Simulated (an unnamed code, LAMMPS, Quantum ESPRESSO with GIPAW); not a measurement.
# Reading the 29Si spectrum of a model lanthanum aluminosilicate glass

The model is a lanthanum aluminosilicate glass of 26 atoms, Si3La2Al4CaO16, relaxed by DFT. Its 29Si parameters were calculated by GIPAW (PBE, shifts against TMS).

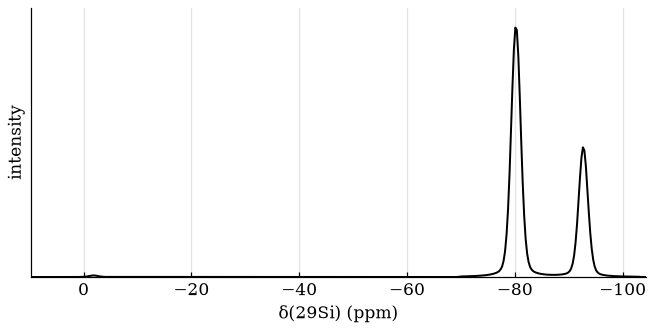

Simulated spectrum: 29Si MAS at 12.5 kHz, 18.8 T (159.2 MHz), lines broadened by 2 ppm; rigid lattice, with dipolar and J couplings left out. Well-separated maxima, weaker and overlapping ones left out (ppm: height): -80.1: 1.00, -92.6: 0.52. Spinning sidebands lie 79 ppm apart.

```csv
line,δ_iso (ppm),span on the shift scale (ppm)
1,-80.0,33.7
2,-80.4,57.5
3,-92.7,32.6
```

Which structural unit stands behind each line?

In the model: Q4: line 1; Q3: line 2; Q2: line 3. Some classes lie closer than the error of the calculation, or overlap, so these parameters alone don't settle every line.

```csv
atom,surroundings,further,mean bond (Å),bridge angle (°),δ_iso (ppm)
Si1,Q4,"next 3 Al, 1 Si",1.646,123,-80.0
Si2,Q3,"next 2 Al, 1 Si",1.642,124,-80.4
Si3,Q2,next 2 Al,1.641,144,-92.7
```

The mean 29Si shift doesn't fall clearly at every step from Q2 to Q4 here (+12.3 and +0.4 ppm per bridge), as the usual order would have it; the classes hold few atoms. A cell this small, quenched at 100 K/ps, samples local units but gives no reliable shares of them. The swapped cations sit on sites inherited from the quenched model, so the network has not adjusted to them beyond a local relaxation. Spin-orbit coupling is missing, which matters for the heavy atoms and their light neighbours. The k mesh (2×2×2, shifted) is coarse and was not converged for this cell. The reference line of 29Si has a scatter of 1.4 ppm.

Measured cost of this study's runs, whether or not they are used above (PBE, CaLa2Al4Si3O16, 26 atoms, k-mesh 2×2×2, cutoff 75 Ry), all on 4 MPI ranks of Arm Neoverse V2, shared host:

| program | run | wall time |
| --- | --- | --- |
| Quantum ESPRESSO's pw.x | SCF | 10 min |
| Quantum ESPRESSO's gipaw.x | NMR shieldings | 66 min |

Each time is that of one step. Some steps read the files of earlier runs, which need not all be listed here.

[Logs are printed without paths, hosts, clocks, repeated set-up lines and the standing remarks that a program may print on its own settings, such as how far it seeks lower states.]

[Hosts, paths, dates, database ids (printed as entryN), source tags and the programs' standing remarks are cut or masked in the printed files.]

[Where a shifted k mesh is named, it is that of the shielding runs; field gradients and relaxations by the unnamed code can have run on the unshifted mesh.]

[This study's Quantum ESPRESSO runs used a patched development version (8.0dev).]
